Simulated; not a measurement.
# Cl2FHHfO: molecular dynamics

The plan is to follow the molecule's vibrations and see whether its bonds hold. The start is relaxed first. Runs: 177 steps of 1 fs at constant energy, with velocities drawn for 500 K; 250 steps of 0.25 fs at constant energy, with velocities drawn for 700 K.

Program: an electronic-structure code. Level of theory: RKS PBE/def2-SVP. These are calculated values, not measurements.

### Step 1. The starting structure

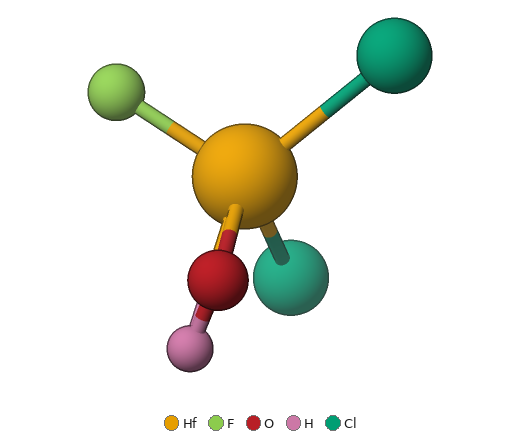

The starting structure, seen from a free direction (hafnium amber, fluorine green, oxygen red, hydrogen pink, chlorine teal).

Structure file:

```xyz
6

Hf    0.0000    0.0000    0.0000
F     0.0000    0.0000    1.9800
O     1.9520    0.0000   -0.6893
H     2.2684   -0.9521   -0.8060
Cl   -1.1869    2.0563   -0.8392
Cl   -1.1869   -2.0563   -0.8392
```

### Step 2. Relaxing the start

File input.yaml:

```yaml
crystal:
  periodic: [false, false, false]
  atoms:
    - { symbol: Hf, position_ang: [0.0, 0.0, 0.0] }
    - { symbol: F, position_ang: [0.0, 0.0, 1.98] }
    - { symbol: O, position_ang: [1.952, 0.0, -0.6893] }
    - { symbol: H, position_ang: [2.2684, -0.9521, -0.806] }
    - { symbol: Cl, position_ang: [-1.1869, 2.0563, -0.8392] }
    - { symbol: Cl, position_ang: [-1.1869, -2.0563, -0.8392] }
basis:
  gaussian: { orbitals: def2-SVP }
hamiltonian:
  xc: pbe
relax:
  f_tol: 0.02
  max_steps: 40
```

The run is started by

```console
dft run input.yaml --threads 2 --pin off --max-ram 3072MiB --backend cpu --events-out ev --progress --plain --runs-dir out
```

Output (excerpt; [...] marks lines left out):

```text
Warning: RAYON_NUM_THREADS=2 ignored (pool sized by the plan → 2); use --threads N
[...]
Functional definition: PBE
[...]
1053 factors; their error is unknown
[...]
mean field -31114.20122025 eV, -1143.4258048813 hartree, gradient 3.2e-5 eV, S^2 0.000000; 0 other end points of the search recorded, 0 dependent functions left out
[...]
reference -31114.20129415 eV, -1143.4258075970 hartree; 32, 32 occupied and 69, 69 virtual orbitals, 1053 factors
relax step   1: F+E_penalty+E_count = -31114.20122025 eV  Δ(F+E_penalty+E_count) = +0.000e0 eV  max|allowed force component| = 2.171e0 eV/Å  Δτ_max = 0.0000 Å  (29 SCF iters, accepted)
[...]
relax step   3: F+E_penalty+E_count = -31114.88587001 eV  Δ(F+E_penalty+E_count) = -1.083e-1 eV  max|allowed force component| = 6.153e-1 eV/Å  Δτ_max = 0.0614 Å  (35 SCF iters, accepted)
[...]
relax step   5: F+E_penalty+E_count = -31114.96708595 eV  Δ(F+E_penalty+E_count) = -5.138e-2 eV  max|allowed force component| = 3.991e-1 eV/Å  Δτ_max = 0.1993 Å  (36 SCF iters, accepted)
[...]
relax step   7: F+E_penalty+E_count = -31115.00363016 eV  Δ(F+E_penalty+E_count) = -7.308e-3 eV  max|allowed force component| = 9.843e-2 eV/Å  Δτ_max = 0.0943 Å  (36 SCF iters, accepted)
[...]
relax step   8: F+E_penalty+E_count = -31115.00494597 eV  Δ(F+E_penalty+E_count) = -1.316e-3 eV  max|allowed force component| = 2.773e-2 eV/Å  Δτ_max = 0.0295 Å  (30 SCF iters, accepted)
[...]
relax step   9: F+E_penalty+E_count = -31115.00503387 eV  Δ(F+E_penalty+E_count) = -8.790e-5 eV  max|allowed force component| = 7.978e-3 eV/Å  Δτ_max = 0.0105 Å  (30 SCF iters, accepted)
1053 factors; their error is unknown
[...]
mean field -31115.00503387 eV, -1143.4553444867 hartree, gradient 9.5e-6 eV, S^2 0.000000; 1 other end points of the search recorded, 0 dependent functions left out
[...]
reference -31115.00510715 eV, -1143.4553471798 hartree; 32, 32 occupied and 69, 69 virtual orbitals, 1053 factors
Total energy: -31115.00510715 eV, -1143.4553471798 hartree
Atom 0 at    -0.078623    -0.105987    -0.012020 Å, force     0.007978    -0.000992     0.002827 eV/Å
Atom 1 at    -0.061629    -0.035688     1.899536 Å, force    -0.002584     0.000214    -0.001392 eV/Å
Atom 2 at     1.709290    -0.339346    -0.626090 Å, force    -0.003455    -0.000009    -0.001700 eV/Å
Atom 3 at     2.627786    -0.458562    -0.901013 Å, force    -0.002273     0.000516     0.000618 eV/Å
Atom 4 at    -0.948440     1.925240    -0.850189 Å, force     0.000164     0.000923    -0.000283 eV/Å
Atom 5 at    -1.401784    -1.937757    -0.703924 Å, force     0.000171    -0.000653    -0.000070 eV/Å
Dipole moment:     0.592361    -0.075694    -0.154216 e Å
```

It took 85 s on 2 threads of Intel Xeon at 2.50GHz (Skylake/Cascade Lake), shared host; peak memory 0.21 GiB.

The steps of the relaxation:

| step | energy from step 1 (eV) | largest force component (eV/Å) |
| --- | --- | --- |
| 1 | 0.0000 | 2.1707 |
| 2 | -0.5764 | 1.2801 |
| 3 | -0.6846 | 0.6153 |
| 4 | -0.7145 | 0.3852 |
| 5 | -0.7659 | 0.3991 |
| 6 | -0.7951 | 0.4326 |
| 7 | -0.8024 | 0.0984 |
| 8 | -0.8037 | 0.0277 |
| 9 | -0.8038 | 0.0080 |

Step 1 is the start.

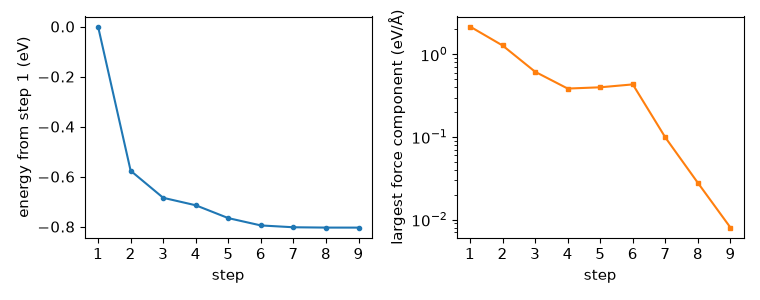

Energy and largest force along the relaxation.

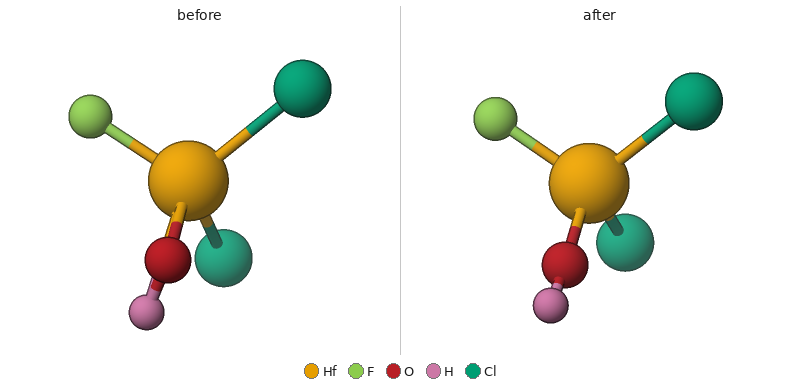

The structure before (left) and after (right), drawn at the same scale.

After: Bond lengths: Hf1–F2 1.913 Å, Hf1–O3 1.905 Å, O3–H4 0.966 Å, Hf1–Cl5 2.363 Å, Hf1–Cl6 2.363 Å. Angles: F2–Hf1–O3 108.6°, F2–Hf1–Cl5 109.0°, F2–Hf1–Cl6 109.0°, O3–Hf1–Cl5 109.7°, O3–Hf1–Cl6 109.6°, Cl5–Hf1–Cl6 110.9°, Hf1–O3–H4 177.7°.

### Step 3. Run 1

177 steps of 1 fs at constant energy, with velocities drawn for 500 K, from the relaxed start.

File input.yaml:

```yaml
crystal:
  periodic: [false, false, false]
  atoms:
    - { symbol: Hf, position_ang: [-0.078623, -0.105987, -0.01202] }
    - { symbol: F, position_ang: [-0.061629, -0.035688, 1.899536] }
    - { symbol: O, position_ang: [1.70929, -0.339346, -0.62609] }
    - { symbol: H, position_ang: [2.627786, -0.458562, -0.901013] }
    - { symbol: Cl, position_ang: [-0.94844, 1.92524, -0.850189] }
    - { symbol: Cl, position_ang: [-1.401784, -1.937757, -0.703924] }
basis:
  gaussian: { orbitals: def2-SVP }
hamiltonian:
  xc: pbe
md:
  timestep: 1.0
  n_steps: 177
  ensemble: nve
  temperature: 500.0
  initial_velocities: maxwell_boltzmann
  seed: 194052
```

The run is started by

```console
dft run input.yaml --threads 2 --pin off --max-ram 3072MiB --backend cpu --events-out ev --progress --plain --runs-dir out
```

Output (excerpt; [...] marks lines left out):

```text
Warning: RAYON_NUM_THREADS=2 ignored (pool sized by the plan → 2); use --threads N
[...]
[... 1 set-up line as earlier in the session ...]
[...]
1053 factors; their error is unknown
[...]
mean field -31115.00500819 eV, -1143.4553435432 hartree, gradient 3.8e-5 eV, S^2 0.000000; 0 other end points of the search recorded, 0 dependent functions left out
[...]
reference -31115.00508144 eV, -1143.4553462351 hartree; 32, 32 occupied and 69, 69 virtual orbitals, 1053 factors
md step     0: t =     0.00 fs  T =   500.0 K  F+E_penalty+E_count = -31115.00500819 eV  E_kin = 0.258520 eV  conserved = -31114.74648820 eV  (27 SCF iters)
[...]
md step    22: t =    22.00 fs  T =   223.3 K  F+E_penalty+E_count = -31114.85976842 eV  E_kin = 0.115459 eV  conserved = -31114.74430945 eV  (31 SCF iters)
[...]
md step    44: t =    44.00 fs  T =   213.2 K  F+E_penalty+E_count = -31114.85352176 eV  E_kin = 0.110245 eV  conserved = -31114.74327724 eV  (31 SCF iters)
[...]
md step    66: t =    66.00 fs  T =    59.2 K  F+E_penalty+E_count = -31114.77347230 eV  E_kin = 0.030614 eV  conserved = -31114.74285786 eV  (31 SCF iters)
[...]
md step    88: t =    88.00 fs  T =   334.9 K  F+E_penalty+E_count = -31114.91749028 eV  E_kin = 0.173142 eV  conserved = -31114.74434810 eV  (31 SCF iters)
md step    89: t =    89.00 fs  T =   367.7 K  F+E_penalty+E_count = -31114.93655880 eV  E_kin = 0.190127 eV  conserved = -31114.74643219 eV  (30 SCF iters)
```

### Step 4. The output, continued: dynamics from the start

Output, continued (excerpt; [...] marks lines left out):

```text
md step    90: t =    90.00 fs  T =   356.3 K  F+E_penalty+E_count = -31114.92917896 eV  E_kin = 0.184224 eV  conserved = -31114.74495529 eV  (30 SCF iters)
[...]
md step   112: t =   112.00 fs  T =   224.6 K  F+E_penalty+E_count = -31114.85928462 eV  E_kin = 0.116106 eV  conserved = -31114.74317848 eV  (31 SCF iters)
[...]
md step   134: t =   134.00 fs  T =   299.7 K  F+E_penalty+E_count = -31114.89791598 eV  E_kin = 0.154946 eV  conserved = -31114.74296968 eV  (31 SCF iters)
[...]
md step   156: t =   156.00 fs  T =   162.7 K  F+E_penalty+E_count = -31114.82892071 eV  E_kin = 0.084133 eV  conserved = -31114.74478750 eV  (30 SCF iters)
[...]
md step   176: t =   176.00 fs  T =   232.3 K  F+E_penalty+E_count = -31114.86303892 eV  E_kin = 0.120107 eV  conserved = -31114.74293227 eV  (32 SCF iters)
[...]
md step   177: t =   177.00 fs  T =   252.2 K  F+E_penalty+E_count = -31114.87422512 eV  E_kin = 0.130384 eV  conserved = -31114.74384135 eV  (49 SCF iters)
Total energy: -31114.87429845 eV, -1143.4505400487 hartree
Atom 0 at    -0.061186    -0.080362     0.007391 Å, force     0.037974    -0.623118    -0.721470 eV/Å
Atom 1 at    -0.214302    -0.186863     1.912510 Å, force     0.252419     0.195061     0.059443 eV/Å
Atom 2 at     1.647332    -0.459900    -0.825732 Å, force     0.973072     0.129158     0.450599 eV/Å
Atom 3 at     2.630053    -0.607869    -0.901040 Å, force    -1.348015     0.164409     0.070772 eV/Å
Atom 4 at    -0.957995     1.924734    -0.891582 Å, force     0.070146    -0.068543     0.132854 eV/Å
Atom 5 at    -1.370302    -1.926596    -0.677113 Å, force     0.014403     0.203032     0.007802 eV/Å
Dipole moment:     0.681604     0.013716     0.002625 e Å
```

Run time: 20 min. Hardware: 2 threads of Intel Xeon at 2.50GHz (Skylake/Cascade Lake), shared host; peak memory 0.21 GiB.

### Step 5. What the atoms did

The trajectory, every 13 steps (energies from step 0):

| time (fs) | T (K) | potential energy change (meV/atom) | total energy change (meV/atom) |
| --- | --- | --- | --- |
| 0.0 | 500 | 0.0 | 0.00 |
| 13.0 | 326 | 15.1 | 0.17 |
| 26.0 | 227 | 23.7 | 0.13 |
| 39.0 | 236 | 23.0 | 0.31 |
| 52.0 | 160 | 29.6 | 0.25 |
| 65.0 | 70 | 37.5 | 0.44 |
| 78.0 | 204 | 26.0 | 0.49 |
| 91.0 | 332 | 15.1 | 0.57 |
| 104.0 | 260 | 21.4 | 0.68 |
| 117.0 | 232 | 23.7 | 0.59 |
| 130.0 | 308 | 17.1 | 0.58 |
| 143.0 | 239 | 23.0 | 0.50 |
| 156.0 | 163 | 29.3 | 0.28 |
| 169.0 | 217 | 24.6 | 0.26 |
| 177.0 | 252 | 21.8 | 0.44 |

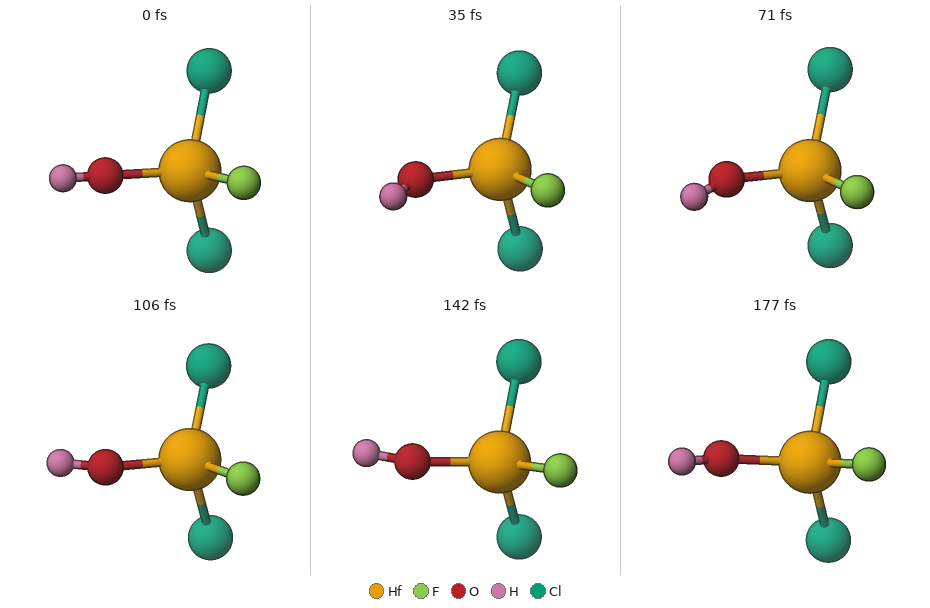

The system at six times, viewed from a chosen angle. Sticks join atoms within a bonding distance in each frame.

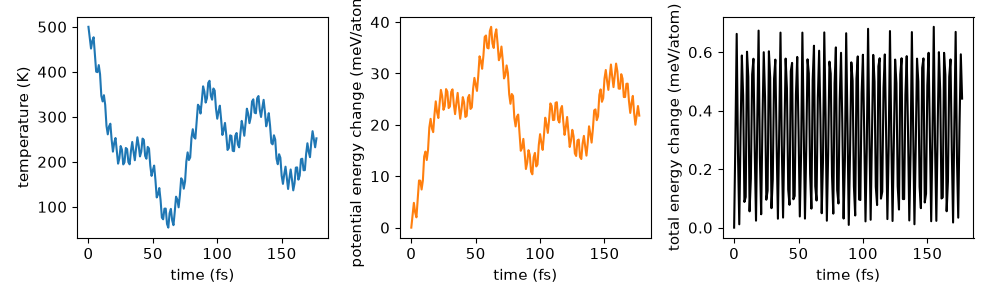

Time series of the run, each on its own scale.

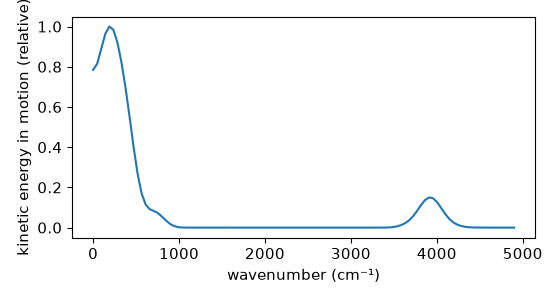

Power spectrum of the mass-weighted velocities; a run of 177 fs resolves no finer than about 380 cm⁻¹.

(Continued in part 2 of 2.)
